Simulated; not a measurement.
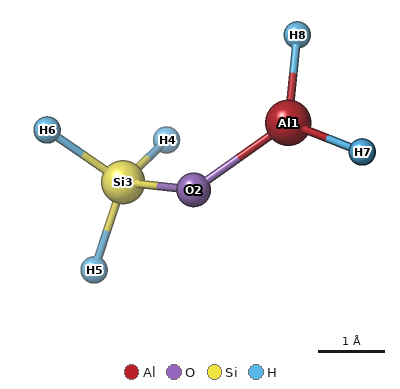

Starting structure of AlSiH5O. The picture is a ball-and-stick view, seen at a tilt.

The run prepares the start of a later molecular dynamics calculation, from a guessed geometry.

Computed with an electronic-structure code, RKS LDA/def2-TZVP.

Input
```yaml
crystal:
  periodic: [false, false, false]
  atoms:
    - { symbol: Al, position_ang: [0.0, 0.0, 0.0] }
    - { symbol: O, position_ang: [0.0, 0.0, 1.78] }
    - { symbol: Si, position_ang: [-1.3147, -0.4067, 2.7436] }
    - { symbol: H, position_ang: [-2.239, -1.2403, 1.9804] }
    - { symbol: H, position_ang: [-0.8506, -1.1432, 3.9157] }
    - { symbol: H, position_ang: [-1.9987, 0.8095, 3.1733] }
    - { symbol: H, position_ang: [1.351, 0.0, -0.78] }
    - { symbol: H, position_ang: [-1.351, 0.0, -0.78] }
basis:
  gaussian: { orbitals: def2-TZVP }
hamiltonian:
  xc: lda
relax:
  f_tol: 0.02
  max_steps: 40
```

Launched with:
```bash
dft run input.yaml --threads 4 --pin off --max-ram 5120MiB --backend cpu --events-out ev --progress --plain --runs-dir out
```

Question: Where does the relaxation end?

Answer: Over 17 accepted moves (20 points after the start) the energy falls by 5.51 kcal/mol. Largest force component: 1.8 eV/Å at the start, 0.013 eV/Å at the end. The line search rejected the trial steps at points 12, 13, 16 of the run, counted from 0. The forces were under the threshold at step 9 (counted from 0), but the run went on from there. H8 moves most after the best rigid fit: 0.78 Å. By element the largest moves are H 0.78 Å, O 0.74 Å, Al 0.17 Å, Si 0.09 Å. Near-neighbour distances that change, for instance: Al1–O2 1.780 → 1.679 Å, O2–Si3 1.680 → 1.625 Å, Si3–H4 1.460 → 1.498 Å, Al1–H7 1.560 → 1.587 Å. Among the angles between lasting bonds that change: Al1–O2–Si3 125.0° → 170.9°, H7–Al1–H8 120.0° → 125.2°, O2–Al1–H7 120.0° → 117.0°. Cost: 15 s on 4 threads of Arm Neoverse V2, with other jobs on the host, peak memory 0.22 GiB.

The structure at the end:

```xyz
8

Al   -0.0075   -0.0312   -0.1709
O    -0.6013   -0.1794    1.3930
Si   -1.3913   -0.4082    2.7940
H    -2.7156   -1.0656    2.5548
H    -0.5752   -1.2793    3.6972
H    -1.6194    0.9102    3.4640
H     1.5001    0.4396   -0.3280
H    -0.9927   -0.3667   -1.3710
```

After the run, drawn alike:

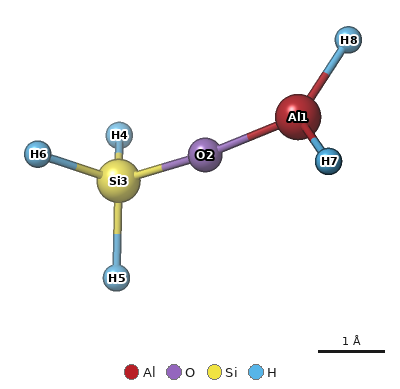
